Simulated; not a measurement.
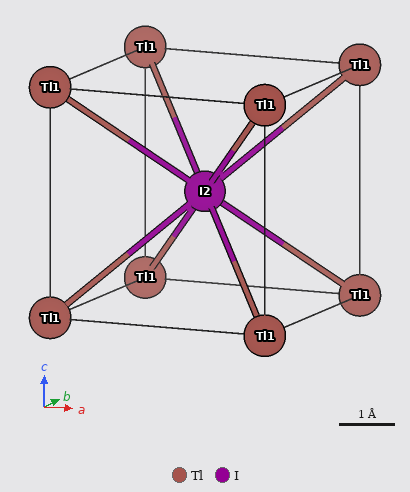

Figure 1. The input geometry (ball-and-stick view of the cell of the calculation, seen slightly off an axis; atoms are numbered from 1 in the order of the input).

## TlI: single-point calculation

- system: TlI (2 atoms in the cell)
- method: DFT PBE, spin-orbit coupling, plane waves, PAW

The structure was built on a prototype by a generator; it need not be a known phase. It belongs to a series of runs on one base structure; here: bulk with spin-orbit coupling. Figures and captions count atoms from 1; the log counts them from 0 in places.

## The input
```yaml
crystal:
  lattice:
    - [4.2861014512, 0.0, 0.0]
    - [0.0, 4.2861014512, 0.0]
    - [0.0, 0.0, 4.2861014512]
  atoms:
    - { symbol: Tl, position: [0.0, 0.0, 0.0] }
    - { symbol: I, position: [0.5, 0.5, 0.5] }
basis:
  ecutwfc: 420
kpoints:
  mp_grid: { grid: [6, 6, 6] }
hamiltonian:
  xc: pbe
scf:
  occupations: { method: gaussian, width: 0.02 }
output:
  forces: true
  stress: true
  eigenvalues: true
magnetization:
  noncollinear: true
  spin_orbit: true
```

Hardware: 2 threads of Arm Neoverse V1, 24 GiB of memory available, shared host.

Run as:
```bash
dft run input.yaml --threads 2 --pin off --max-ram 5632MiB --backend cpu --events-out ev --progress --plain --runs-dir out
```

## What the program printed
```
Engine: dft, aarch64-unknown-linux-gnu
Pseudopotentials: kind: paw_fr
Pseudopotential: Tl, paw_fr, valence charge 13, recommended cutoff 420 eV (normal), Tl.paw#standard-fr
Pseudopotential: I, paw_fr, valence charge 17, recommended cutoff 420 eV (normal), I.paw#standard-fr
Functional definition: PBE
  parameter kappa = 0.804
  parameter beta = 0.06672455060314922
  exchange = pbe_x(kappa = kappa, mu = beta*pi^2/3)
  correlation = pbe_c(beta = beta)
non-collinear run that drives no moment, with spin-orbit: no starting moment large enough to seed its density (crystal.atoms[].spin), no starting occupations that ask for one, no magnetisation constraint and no magnetic field, so the semilocal B_xc is pinned to zero
Crystal: 2 atoms, lattice volume = 78.739 Å³
Basis set: ecut = 420 eV, 1551 PW (Γ), exchange–correlation on 60×60×60 points (8 copies of the dense FFT grid, shifted against one another)
Bands: 38, of which v1, the nominal top of the filled ones, is band 30 counted from 1 (29 counted from 0)
Symmetry: 48 space group operations + 48 with time reversal
Magnetic group: BNS 221.93 (UNI 1595), of the structure as read, at distance tolerance 4.3e-5 Å
k-points: 20 of 216
Projection manifold: j_resolved (fully-relativistic pseudo-atomic orbitals)
Non-local potential: Tl, projectors of the file, l = 0: 2, l = 1: 4, l = 2: 4, l = 3: 2
Non-local potential: I, projectors of the file, l = 0: 2, l = 1: 4, l = 2: 4, l = 3: 4
PAW form: soft (Blöchl's): semilocal exchange-correlation on the pseudo side does not see the compensation charge
PAW one-centre angular grid: Tl, 590 points (default); XC on 64 Gauss nodes
PAW one-centre angular grid: I, 590 points (default); XC on 96 Gauss nodes
Initial density: superposition of atomic densities (chi_scale 0.1, normalization cell, long waves kept (reshape's long-wave potential 0.00 eV rms))
Initial wavefunctions: pseudopotential atomic-orbital guess
Functional: x = pbe(κ = 0.804, μ = 0.2195149727645171), c = pbe(β = 0.06672455060314922)
SCF iter   1: F=—  HF=-18998.048936 eV  |F-HF|=—  |Δ(HF+E_count)|=         —  Δρ=3.95e-2  dr2=2.94e0  dr2_m=0.00e0 (ungated)  ethr=3.10e-3  |M|=0.00e0 ∫|m|=0.00e0 μB  |m|>n=0.0e0 m-floor=0.0e0 τ_xc=0.0e0  β_m=0.30  ⟨swp⟩=9.9  Hψ=2255  notcnv=0  defer=2
preconditioner: auto → Resta (q_TF=auto, 2.323 Å⁻¹)  ε∞=3.2  [insulator: Δε(μ)=0.417 eV  Ē_g=12.735 eV  σ=0.020 eV  W_gap=0.67  n_scr=18 (ndim 8)  ℏωp=18.7 eV  f_vac=0.000  D(μ)=0.71/eV (n_scr^D=0)  ε∞_Penn≈3.2]
spin=Noncollinear: Resta preconditioning applied to the charge; magnetization (m_x, m_y, m_z) channels mix plain (no charge-response kernel on spin).
SCF iter   2: F=—  HF=-18997.323988 eV  |F-HF|=—  |Δ(HF+E_count)|=   7.25e-1  Δρ=2.13e-2  dr2=8.06e-1  dr2_m=0.00e0 (ungated)  ethr=3.10e-3  |M|=0.00e0 ∫|m|=0.00e0 μB  |m|>n=0.0e0 m-floor=0.0e0 τ_xc=0.0e0  β_m=0.46  ⟨swp⟩=4.0  Hψ=765  notcnv=0  defer=42
SCF iter   3: F=—  HF=-18997.043021 eV  |F-HF|=—  |Δ(HF+E_count)|=   2.81e-1  Δρ=4.11e-3  dr2=1.44e-2  dr2_m=0.00e0 (ungated)  ethr=2.69e-3  |M|=0.00e0 ∫|m|=0.00e0 μB  |m|>n=0.0e0 m-floor=0.0e0 τ_xc=0.0e0  β_m=0.69  ⟨swp⟩=3.0  Hψ=681  notcnv=0  defer=44
SCF iter   4: F=—  HF=-18997.043987 eV  |F-HF|=—  |Δ(HF+E_count)|=   9.67e-4  Δρ=1.36e-3  dr2=3.29e-3  dr2_m=0.00e0 (ungated)  ethr=4.82e-5  |M|=0.00e0 ∫|m|=0.00e0 μB  |m|>n=0.0e0 m-floor=0.0e0 τ_xc=0.0e0  β_m=0.73  ⟨swp⟩=3.6  Hψ=821  notcnv=0  defer=44
SCF iter   5: F=—  HF=-18997.043696 eV  |F-HF|=—  |Δ(HF+E_count)|=   2.91e-4  Δρ=5.24e-4  dr2=5.25e-4  dr2_m=0.00e0 (ungated)  ethr=1.10e-5  |M|=0.00e0 ∫|m|=0.00e0 μB  |m|>n=0.0e0 m-floor=0.0e0 τ_xc=0.0e0  β_m=0.87  ⟨swp⟩=2.0  Hψ=476  notcnv=0  defer=44
SCF iter   6: F=—  HF=-18997.043719 eV  |F-HF|=—  |Δ(HF+E_count)|=   2.25e-5  Δρ=1.08e-4  dr2=1.50e-5  dr2_m=0.00e0 (ungated)  ethr=1.75e-6  |M|=0.00e0 ∫|m|=0.00e0 μB  |m|>n=0.0e0 m-floor=0.0e0 τ_xc=0.0e0  β_m=0.93  ⟨swp⟩=2.0  Hψ=520  notcnv=0  defer=44
SCF iter   7: F=—  HF=-18997.043728 eV  |F-HF|=—  |Δ(HF+E_count)|=   8.91e-6  Δρ=3.34e-5  dr2=1.73e-6  dr2_m=0.00e0 (ungated)  ethr=5.00e-8  |M|=0.00e0 ∫|m|=0.00e0 μB  |m|>n=0.0e0 m-floor=0.0e0 τ_xc=0.0e0  β_m=0.88  ⟨swp⟩=2.0  Hψ=652  notcnv=0  defer=44
SCF iter   8: F=—  HF=-18997.043728 eV  |F-HF|=—  |Δ(HF+E_count)|=   2.57e-7  Δρ=1.07e-5  dr2=3.18e-7  dr2_m=0.00e0 (ungated)  ethr=5.77e-9  |M|=0.00e0 ∫|m|=0.00e0 μB  |m|>n=0.0e0 m-floor=0.0e0 τ_xc=0.0e0  β_m=0.94  ⟨swp⟩=2.0  Hψ=654  notcnv=0  defer=44
SCF iter   9: F=-18997.043728 eV  HF=-18997.043728 eV  |F-HF|=8.00e-11  |Δ(HF+E_count)|=   4.70e-8  Δρ=2.12e-6  dr2=4.92e-9  dr2_m=0.00e0 (ungated)  ethr=3.33e-10  |M|=0.00e0 ∫|m|=0.00e0 μB  |m|>n=0.0e0 m-floor=0.0e0 τ_xc=0.0e0  ⟨swp⟩=12.9  Hψ=1907  notcnv=0
SCF 1 converged in 9 iterations: F = -18997.043728 eV  dr2 = 4.92e-9
  greatest PAW one-centre occupation: 0.998 electrons in one spin orbital (limit 2), on the I atom at site 1 (counted from 0), in its partial waves of l = 2
```

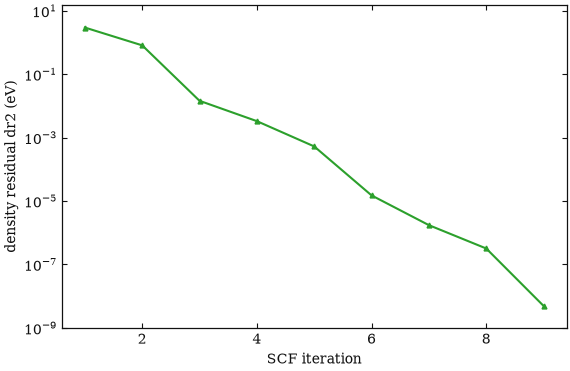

Figure 2. Convergence of the self-consistent field: density residual dr2 against the SCF iteration. The residual falls at every step.

```
SCF converged after 9 iterations
Magnetization: |M| = 0.0000 μB,  M = (+0.0000, +0.0000, +0.0000) μB
Absolute magnetization: 0.0000 μB (∫|m|)
  site 0: m = (+0.0000, +0.0000, +0.0000) μB, |m| = 0.0000 μB  (R = 1.53 Å)
  site 1: m = (+0.0000, +0.0000, +0.0000) μB, |m| = 0.0000 μB  (R = 1.53 Å)
Free energy (F): -18997.043728 eV
Harris-Foulkes:  -18997.043728 eV  (|F-HF|=8.00e-11)
Internal energy: -18997.043728 eV  (E = F + TS)
E sigma→0 (E₀):  -18997.043728 eV
Fermi energy:    6.003247 eV
--- Per-component energies (eV) ---
  E_band       = -412.230113
  E_kinetic    = 519.999628
  E_local      = -2974.562723  (includes V_loc(G=0)·N_el)
  E_nonlocal   = 226.677569
  E_hartree    = 1385.759415
  E_xc         = -358.740571
  E_vxc        = -270.395336  (∫ρ·V_xc dr)
  E_paw        = -15017.880698  (= ΣΔE_a)
  E_vpaw       = -685.471422  (= ΣTr[D̂ρ^β])
  E_aug_tail   = 0.000004  (compensation charges beyond the density's cutoff)
  E_ewald      = -2778.296351
  E_smearing   = -0.000000  (= −TS)
  E_closure    = 0.000000  (closes the sum)
  Σ components = -18997.043728   (vs F -18997.043728, Δ=0.00e0)
--- Forces (eV/Å), atoms counted from 1 ---
  atom   1  Tl    -0.00000000    -0.00000000    -0.00000000
  atom   2  I     -0.00000000     0.00000000    -0.00000000
  max |Σ_I F_I| component: 4.47e-30 eV/Å
--- Stress (GPa, compression-positive) ---
       -0.149883       0.000000       0.000000
        0.000000      -0.149883       0.000000
        0.000000       0.000000      -0.149883
  P = ⅓ Tr σ = -0.1499 GPa (-1.499 kbar)
--- Band table (eV; the first three rows and the last of 20) ---
  k-point 0: bands = ["-39.1326", "-39.1326", "-39.1326", "-39.1326", "-37.4205", "-37.4205", "-37.4204", "-37.4204", "-37.4204", "-37.4204", "-6.0735", "-6.0735", "-6.0415", "-6.0415", "-6.0415", "-6.0415", "-3.8724", "-3.8724", "-3.8724", "-3.8724", "-3.8111", "-3.8111", "1.0254", "1.0254", "3.8623", "3.8623", "4.8940", "4.8940", "4.8940", "4.8940", "10.1524", "10.1524", "11.3490", "11.3490", "11.3490", "11.3490", "12.2563", "12.2563"]
  k-point 1: bands = ["-39.1326", "-39.1326", "-39.1326", "-39.1326", "-37.4205", "-37.4205", "-37.4204", "-37.4204", "-37.4204", "-37.4204", "-6.0420", "-6.0420", "-6.0389", "-6.0389", "-6.0062", "-6.0062", "-3.8728", "-3.8728", "-3.8646", "-3.8646", "-3.8170", "-3.8170", "0.8056", "0.8056", "3.9755", "3.9755", "4.9384", "4.9384", "5.0160", "5.0160", "9.4439", "9.4439", "10.9854", "10.9854", "11.5088", "11.5088", "11.8019", "11.8019"]
  k-point 2: bands = ["-39.1326", "-39.1326", "-39.1325", "-39.1325", "-37.4206", "-37.4206", "-37.4204", "-37.4204", "-37.4202", "-37.4202", "-6.0432", "-6.0432", "-6.0339", "-6.0339", "-5.8622", "-5.8622", "-3.8749", "-3.8749", "-3.8491", "-3.8491", "-3.8273", "-3.8273", "0.3562", "0.3562", "4.2799", "4.2799", "5.2033", "5.2033", "5.2897", "5.2897", "8.0213", "8.0213", "10.0402", "10.0402", "10.9527", "10.9527", "11.9420", "11.9420"]
  k-point 19: bands = ["-39.1324", "-39.1324", "-39.1324", "-39.1324", "-37.4207", "-37.4207", "-37.4200", "-37.4200", "-37.4200", "-37.4200", "-6.0329", "-6.0329", "-6.0329", "-6.0329", "-5.4193", "-5.4193", "-3.8976", "-3.8976", "-3.8214", "-3.8214", "-3.8214", "-3.8214", "2.0127", "2.0127", "3.2824", "3.2824", "4.0993", "4.0993", "4.0993", "4.0993", "6.4979", "6.4979", "7.5315", "7.5315", "7.5315", "7.5315", "17.2534", "17.2534"]
```

## Results in brief

```json
{"quantity": "outcome", "value": "converged"}
{"quantity": "space group (tolerance 0.01 Å)", "value": "Pm-3m (221)"}
{"quantity": "electrons treated", "value": "30"}
{"quantity": "free energy", "value": "−18997.0437 eV"}
{"quantity": "Fermi energy", "value": "6.003 eV"}
{"quantity": "gap on the k-point mesh", "value": "0.99 eV"}
{"quantity": "net moment of the cell", "value": "0.00 μB"}
{"quantity": "integrated absolute moment", "value": "0.00 μB"}
{"quantity": "pressure", "value": "−0.15 GPa"}
{"quantity": "largest force (length of the vector)", "value": "under 0.001 eV/Å"}
{"quantity": "wall time", "value": "5.4 s (CPU time 11 s)"}
{"quantity": "peak memory", "value": "0.51 GiB"}
```
